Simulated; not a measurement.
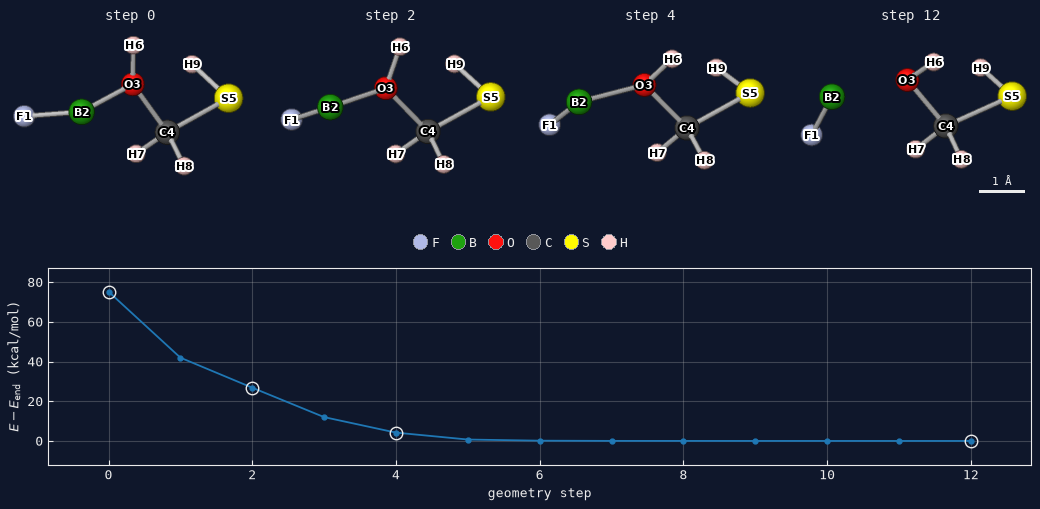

Frames of a relaxation of CH4BFOS, marked on the history of the run. Style: ball-and-stick. Shown at a tilt.

The run was meant to prepare an end point of a later path (hydrogen shift) calculation, from a guessed geometry; whether the relaxed structure still is that end point isn't judged here.

The calculation used RKS PBE0-D4/STO-3G. (no spin polarisation; force threshold 0.02 eV/Å; at most 50 steps)

Describe the path.

Answer. B2 moves most after the best rigid fit: 0.77 Å. Largest moves by element: B 0.77 Å, H 0.60 Å, F 0.45 Å, O 0.20 Å, C 0.15 Å, S 0.09 Å. Some distances before and after: B2–C4 2.417 → 3.099 Å, B2–O3 1.460 → 2.003 Å, F1–B2 1.465 → 1.286 Å, C4–S5 1.769 → 1.814 Å. Bonds break: B2–O3 (1.46 → 2.00 Å). Bond angles that change, for instance: C4–O3–H6 148.0° → 104.5°, O3–C4–S5 108.8° → 114.3°, O3–C4–H7 108.1° → 104.5°. Among other motions, groups turn about O3–C4 by about 35°. The energy falls by 75.2 kcal/mol in 12 geometry steps. Largest force component: 5.9 eV/Å at the start, 0.019 eV/Å at the end. Cost: 57 s on 1 thread of Arm Neoverse N1, on a shared host, peak memory 0.17 GiB. From step 0 to 2: B2 moves most (0.38 Å), energy −48.4 kcal/mol. From step 2 to 4: H6 moves most (0.39 Å), energy −22.6 kcal/mol. From step 4 to 12: F1 moves most (0.27 Å), energy −4.19 kcal/mol.

Limits of the set-up: STO-3G is a minimal basis, so the numbers are rough.
